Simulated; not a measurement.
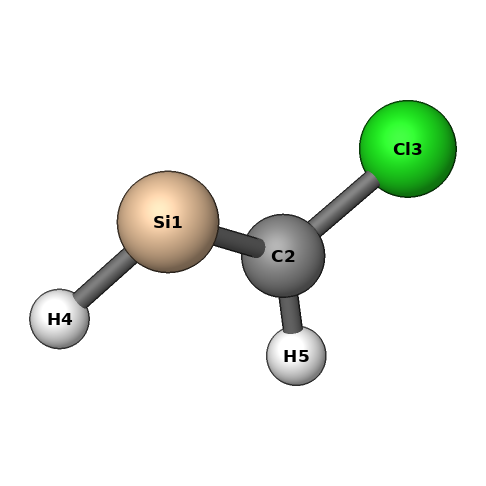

The questions are on Mulliken charges. The species is neutral and a spin doublet. Computed geometry: PBE0-D4/def2-TZVP optimisation. No frequency run is at hand to confirm it as a minimum. Method: UKS PBE0-D4/def2-TZVP.

List the Mulliken charges.

```tsv
atom	value (e)
Si1	0.07
C2	−0.19
Cl3	−0.03
H4	−0.01
H5	0.16
```

Mulliken values depend strongly on the basis set and can even reverse the polarity of a bond.

Time and hardware: the PBE0-D4/def2-TZVP run behind this (5 atoms in its input) took 26 s of wall time on 2 threads of Arm Neoverse V1. The host was shared, so the time is rough. The program was a development build.
